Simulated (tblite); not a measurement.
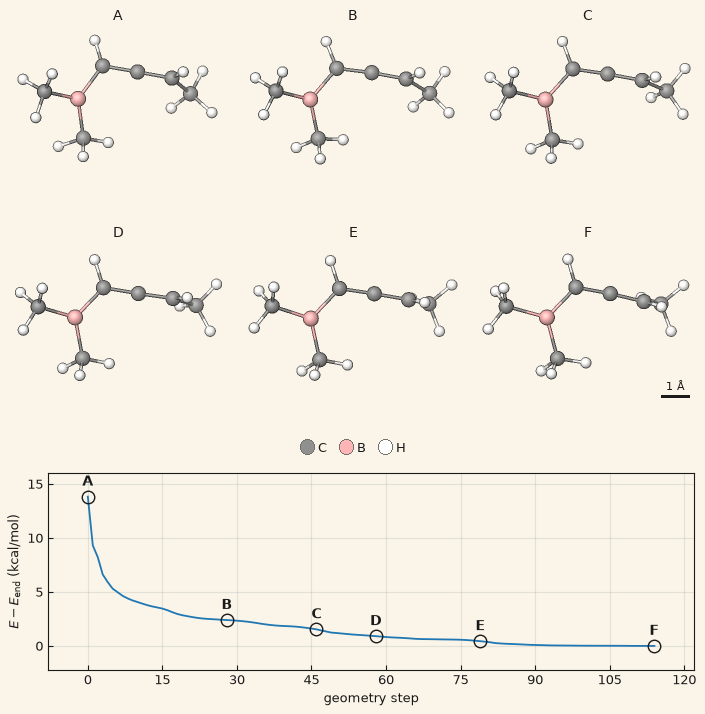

Frames of a relaxation of C6H11B, marked on the history of the run. A ball-and-stick model, seen at a tilt.

Method: GFN2-xTB geometry optimisation, gas phase (tblite). 

Describe the path.

An H atom moves most after the best rigid fit: 1.14 Å. By element the largest moves are H 1.14 Å, C 0.64 Å, B 0.28 Å. Near-neighbour distances that change, for instance: C–H 1.144 → 1.090 Å, C–H 1.039 → 1.087 Å, C–H 1.115 → 1.091 Å, C–C 1.478 → 1.501 Å. Among the angles between lasting bonds that change: C–C–H 127.5° → 115.9°, C–C–B 114.4° → 123.5°, C–C–C 115.7° → 124.5°. Groups turn about B–C by about 50°, C–C by about 25°. The energy falls by 13.8 kcal/mol in 114 geometry steps. From step 0 to 28: an H atom moves most (0.31 Å), energy −11.4 kcal/mol. From step 28 to 46: an H atom moves most (0.43 Å), energy −0.86 kcal/mol. From step 46 to 58: an H atom moves most (0.32 Å), energy −0.63 kcal/mol. From step 58 to 79: an H atom moves most (0.36 Å), energy −0.46 kcal/mol. From step 79 to 114: H atoms move most (0.29 Å), energy −0.44 kcal/mol.

| step | E − E(0), kcal/mol |
| --- | --- |
| 0 | 0.00 |
| 1 | -4.52 |
| 2 | -5.61 |
| 3 | -7.21 |
| 4 | -7.92 |
| 5 | -8.52 |
| 6 | -8.86 |
| 7 | -9.19 |
| 8 | -9.42 |
| 9 | -9.61 |
| 10 | -9.76 |
| 15 | -10.37 |
| 21 | -11.15 |
| 26 | -11.38 |
| 32 | -11.58 |
| 37 | -11.90 |
| 43 | -12.09 |
| 48 | -12.49 |
| 54 | -12.79 |
| 59 | -12.96 |
| 65 | -13.13 |
| 70 | -13.21 |
| 76 | -13.28 |
| 81 | -13.49 |
| 87 | -13.68 |
| 92 | -13.76 |
| 98 | -13.80 |
| 103 | -13.81 |
| 109 | -13.82 |
| 114 | -13.83 |

The GFN2-xTB geometry optimisation behind this (18 atoms in its input) took 0.66 s on one thread of Arm Neoverse V1, with a peak memory of 0.18 GiB. The host was shared with other jobs, which can slow a run.
